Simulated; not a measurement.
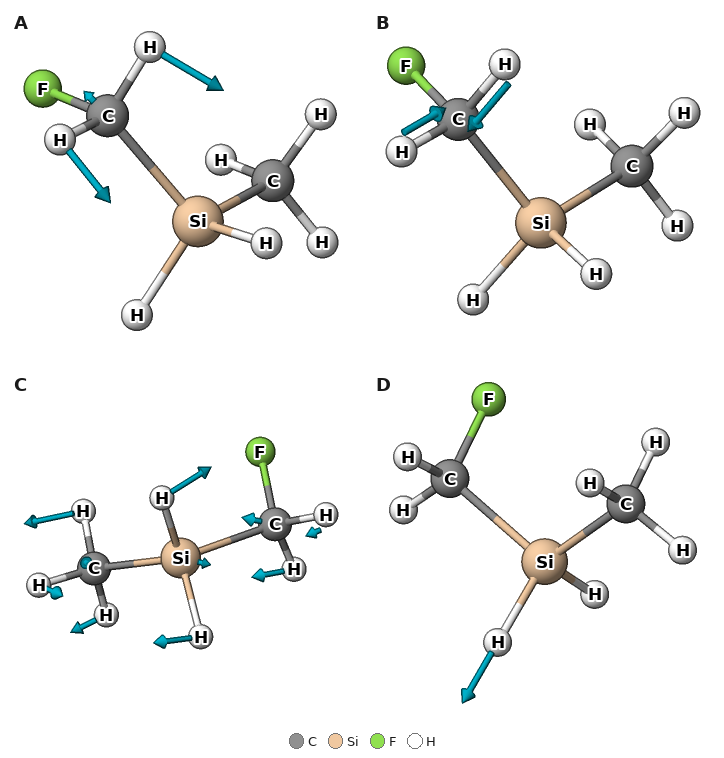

4 normal modes of one molecule or complex, as arrows. Harmonic vibrations computed with RKS PBE0-D4/def2-TZVP at a stationary point of the same level.

### Match the panels to the wavenumbers 766 cm⁻¹, 1315 cm⁻¹, 2203 cm⁻¹, 3037 cm⁻¹.

A: 1315 cm⁻¹, H–C–Si bending
B: 3037 cm⁻¹, in-phase stretching of 2 C–H bonds
C: 766 cm⁻¹
D: 2203 cm⁻¹, Si–H stretching

Timing: the PBE0-D4/def2-TZVP vibrational analysis behind this (11 atoms in its input) took 3.1 min of wall time on 2 threads of Arm Neoverse V1. The host was shared, so the time is rough. The program was a development build.
